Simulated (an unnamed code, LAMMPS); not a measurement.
# Molecular dynamics of amorphous polyethylene (as short chains C12H26) at 300 K (76 atoms), part 3 of 3

Aim: follow amorphous polyethylene (as short chains C12H26) at 300 K (76 atoms) for a short time with forces from DFT, then look at structure and electrons in the last frame.

unnamed code; Kohn-Sham DFT, PBE+D4, PAW (set soft_2), plane waves.

The cell: 24 C and 52 H. The network of contacts between molecules at the start is that of the classical potential that made the cell. The density was typed from a rule of thumb and may lie off the real one at this temperature. The Brillouin zone is sampled at Γ only, in a cell whose shortest periodic width is 9 Å.

So far. Step 3 (Dynamics at 300 K): Over the second half of 100 fs the temperature averages 294 K with swings of 15 K r.m.s. The conserved energy stays within 0.095 meV/atom, peak to peak. From first frame to last H has the largest mean square displacement, 0.34 Å² at the end; the farthest move is 1.34 Å. The run spans 0.10 ps, too short for its means to be equilibrium values.

**5. Single point at the last frame (continued)**

The surroundings of C10, which bears the longest force, nearest first, numbered as they follow in the input and with coordinates relative to it.

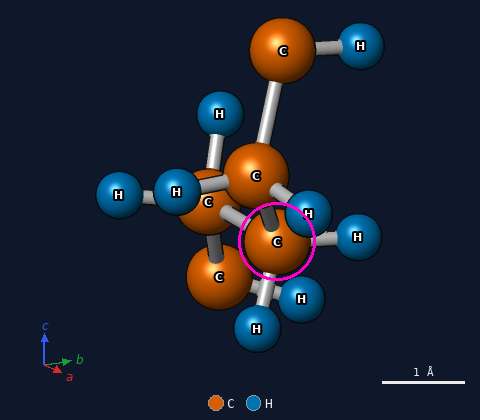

The atoms of the table, within 2.7 Å (arrows a, b, c point along x, y, z); some may hide others; the central atom is ringed.

| atom | x | y | z | distance (Å) | bonds | intrinsic-atomic-orbital charge (e) | Fx | Fy | Fz (eV/Å) |
| --- | --- | --- | --- | --- | --- | --- | --- | --- | --- |
| C10 | 0.00 | 0.00 | 0.00 | 0.00 | 4 | -0.33 | -1.19 | -3.43 | 1.04 |
| H32 | 0.32 | 0.98 | 0.03 | 1.03 | 1 | 0.18 | 0.66 | 2.58 | 0.15 |
| H33 | 0.19 | -0.37 | -1.02 | 1.10 | 1 | 0.16 | 0.43 | -0.13 | 0.32 |
| C9 | -1.52 | -0.08 | 0.15 | 1.53 | 4 | -0.30 | -1.08 | -0.37 | 0.44 |
| C11 | 0.79 | -0.81 | 1.13 | 1.60 | 4 | -0.33 | -1.09 | 1.83 | -0.21 |
| H35 | 1.83 | -0.67 | 0.88 | 2.13 | 1 | 0.17 | 0.97 | 0.24 | 0.20 |
| H34 | 0.65 | -1.86 | 1.01 | 2.21 | 1 | 0.16 | -0.54 | -1.13 | 0.03 |
| H30 | -1.93 | -1.11 | 0.26 | 2.25 | 1 | 0.15 | 0.71 | 0.05 | -0.35 |
| H31 | -1.94 | 0.32 | 1.12 | 2.27 | 1 | 0.15 | 0.72 | 0.38 | -0.78 |
| C8 | -2.25 | 0.56 | -1.05 | 2.55 | 4 | -0.32 | -1.76 | -1.46 | 0.50 |
| H28 | -1.77 | 1.46 | -1.33 | 2.65 | 1 | 0.18 | 0.68 | 1.18 | -0.42 |
| C12 | 0.48 | -0.29 | 2.59 | 2.65 | 4 | -0.52 | -0.38 | -1.54 | -1.53 |
| H37 | 0.62 | 0.75 | 2.56 | 2.74 | 1 | 0.18 | 0.05 | 1.64 | 0.17 |

The column of bonds counts only the pairs H-C within 1.34 Å, C-C within 1.85 Å; other neighbours, such as metal atoms beside each other in a compound, aren't counted, and periodic images can show an atom twice.

**6. Other settings**

Changed here: scf.mixing.algorithm = "broyden", scf.mixing.beta = 0.1, scf.occupations.method = "methfessel_paxton" and scf.occupations.width = 0.2.

The input, input.yaml:

```yaml
crystal:
  lattice:
    - [8.88329, 0.0, 0.0]
    - [0.0, 8.88329, 0.0]
    - [0.0, 0.0, 8.88329]
  atoms:
    [... the 76 atom lines of step 5 ...]
kpoints:
  mp_grid: { grid: [1, 1, 1] }
hamiltonian:
  xc: pbe
  dispersion: d4
scf:
  occupations: { method: methfessel_paxton, width: 0.2 }
  mixing: { algorithm: broyden, beta: 0.1 }
output:
  forces: true
  stress: true
  populations: true
  dos:
    method: { smearing: { sigma: 0.1 } }
    de: 0.1
    projected: { site_lists: { C: [C], H: [H] } }
  eigenvalues: true
```

Command:

```bash
> dft run input.yaml --threads 4 --pin off --max-ram 8192MiB --backend cpu --events-out ev --progress --plain --runs-dir out
```

Numbers of over 12 decimals in the logs are rounded to 6 here.

The program printed:

```text
[...]
Crystal: 76 atoms, lattice volume = 701.006 Å³
Basis set: ecut = 420 eV, 13613 PW (Γ), exchange–correlation on 120×120×120 points (8 copies of the dense FFT grid, shifted against one another)
Bands: 150, of which v1, the nominal top of the filled ones, is band 74 counted from 1 (73 counted from 0)
Symmetry: 1 space group operations
[...]
k-points: 1
[...]
SCF iter   1: F=—  HF=-6861.781749 eV  |F-HF|=—  |Δ(HF+E_count)|=         —  Δρ=3.64e-3  dr2=1.20e-1  ethr=1.77e-3  ⟨swp⟩=6.0  Hψ=712  notcnv=0  defer=12
[...]
SCF iter  13: F=-6861.793439 eV  HF=-6861.793439 eV  |F-HF|=1.99e-9  |Δ(HF+E_count)|=   1.06e-7  S|Δr|=    0.00e0  Δρ=2.45e-6  dr2=3.59e-8  ethr=6.76e-11  ⟨swp⟩=14.0  Hψ=965  notcnv=0
SCF 1 converged in 13 iterations: F = -6861.793439 eV  dr2 = 3.59e-8
[...]
SCF converged after 13 iterations
Stability not checked: this state was not tested for a lower state beside it, because cold or Methfessel-Paxton smearing, or corrected tetrahedra, fill the levels in a way that the test cannot read (fill_not_monotonic; see scf.lower_state_search)
Free energy (F): -6861.793439 eV
[...]
Internal energy: -6861.793439 eV  (E = F + TS)
E sigma→0 (E₀):  -6861.793439 eV
Fermi energy:    0.736064 eV
Step filling:    the computed levels leave a gap of 6.1706 eV = 30.9 smearing widths at the electron count; against every level under it full and every level over it empty, smearing changes F+E_penalty+E_count by +5.00e-102 meV and its σ→0 estimate by -5.91e-100 meV
[...]
--- Forces (eV/Å), atoms counted from 1 ---
  atom   1  C      1.43166284    -1.64759802     0.07482488
  atom   2  C     -0.22053779     1.33593779    -0.14059302
  atom   3  C      0.42545898    -1.08267110     0.78698394
  atom   4  C      0.39757656    -0.15533749    -0.89247709
  atom   5  C     -1.17600862    -0.62311780    -0.03091693
  atom   6  C      1.16720311     0.99484916     0.69582734
  atom   7  C     -1.87813689     0.04952776     0.68537901
  atom   8  C     -1.75873541    -1.46307197     0.49542381
  atom   9  C     -1.07826155    -0.36602302     0.43804665
  atom  10  C     -1.19175118    -3.42695933     1.04353840
  atom  11  C     -1.09123924     1.82689826    -0.20940622
  atom  12  C     -0.37980329    -1.54322015    -1.52991085
  atom  13  H      0.04945881    -0.00054435     0.27763176
  atom  14  H     -0.95143194     0.25903075    -1.34650269
[...]
atom  75  H     -0.50433100    -0.09417747    -0.60097158
  atom  76  H     -0.63158821    -1.47146103     0.90067068
  max |Σ_I F_I| component: 5.44e-5 eV/Å
--- Stress (GPa, compression-positive) ---
       -0.527498       0.634913       0.175440
        0.634913       0.934618      -0.140198
        0.175439      -0.140198      -3.444784
  P = ⅓ Tr σ = -1.0126 GPa (-10.126 kbar)
--- Band table (eV) ---
[...]
--- Löwdin populations: 76 sites ---
  site symbol       q [e]
     0      C      4.4224
     1      C      4.2484
     2      C      4.2378
[...]
75      H      0.8091
  spilling = 0.011332 (of n_electrons = 148.000000)
```

The job ended after 2.5 s (4 threads of AMD EPYC 9R45, shared host; peak memory 0.71 GiB).

Forces differ from those of the single point at the last frame by 0.038 meV/Å r.m.s., 0.0044 % of their size.

**7. Results**

```json
{
  "mean temperature, second half": "294.4 K",
  "temperature swing, second half": "14.97 K",
  "slope of the conserved energy against time, by least squares": "0.0219 meV/atom/ps",
  "free energy per atom": "-90.2868 eV/atom",
  "pressure": "-1.013 GPa",
  "r.m.s. force component": "0.8539 eV/Å",
  "gap (highest filled to lowest empty level)": "6.171 eV",
  "wall time of the 3 DFT runs": "4.7 min"
}
```

In words: Over the second half of 100 fs the temperature averages 294 K with swings of 15 K r.m.s. The conserved energy stays within 0.095 meV/atom, peak to peak. The run spans 0.10 ps, too short for its means to be equilibrium values. With the cutoffs above, all C atoms have 4 and all H atoms have 1 bonded neighbour. The highest filled and lowest empty levels differ by 6.17 eV (at Γ alone); a semilocal functional tends to put such gaps too low. In a disordered cell it changes from sample to sample, and tail or defect levels can set it.

Caveats: The network of contacts between molecules at the start is that of the classical potential that made the cell; DFT moved the atoms only locally, and no bond changed. The stress is far from hydrostatic: its diagonal is -0.5, 0.9, -3.4 GPa, compression counted positive. The pressure of a single frame lacks the kinetic term, about 0.44 GPa here.

[Logs are printed without paths, hosts, clocks, repeated set-up lines and the standing remarks that a program may print on its own settings, such as how far it seeks lower states.]

[Hosts, paths, dates, database ids (printed as entryN), source tags and the programs' standing remarks are cut or masked in the printed files.]
